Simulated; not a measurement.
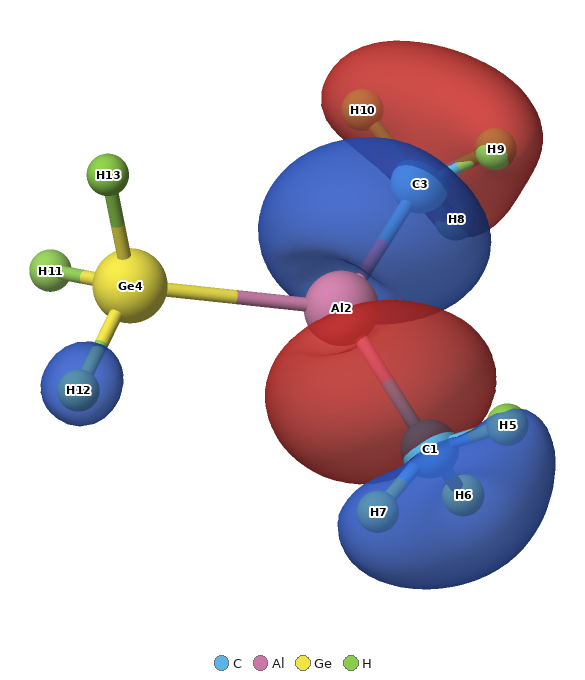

Figure 1: C2H9AlGe (SMILES [CH3][Al]([CH3])[GeH3]). The HOMO−1 at ±0.08 Å⁻³ᐟ² (red and blue are the two phases), seen at a tilt.

Geometry: PBE0-D4/def2-TZVP.

All numbers below come from an electronic-structure code, RKS PBE0-D4/def2-TZVPP.

```xyz
13

C    -0.4924    1.9378   -0.5374
Al    0.0906    0.1670    0.0509
C     1.6465   -0.0011    1.2229
Ge   -1.1250   -1.8780   -0.6707
H     0.3194    2.4586   -1.0575
H    -0.7530    2.5615    0.3253
H    -1.3567    1.9126   -1.2044
H     1.4939    0.5674    2.1472
H     2.5349    0.4256    0.7436
H     1.8784   -1.0321    1.4985
H    -1.6623   -2.6915    0.5285
H    -2.3399   -1.6080   -1.5835
H    -0.2139   -2.8546   -1.4485
```

**What is the character of this orbital?**

Its weight (Hirshfeld) is mainly on C3 (about 30 %), C1 (about 30 %) and Al2 (about 20 %). Its energy is −7.91 eV.

Cost: a run of the PBE0-D4/def2-TZVPP single point behind this (13 atoms in its input) took 17 s on one NVIDIA H100 GPU, with 2 threads of AMD EPYC 7R13. The host and GPU were shared with other jobs. The program was a development build.
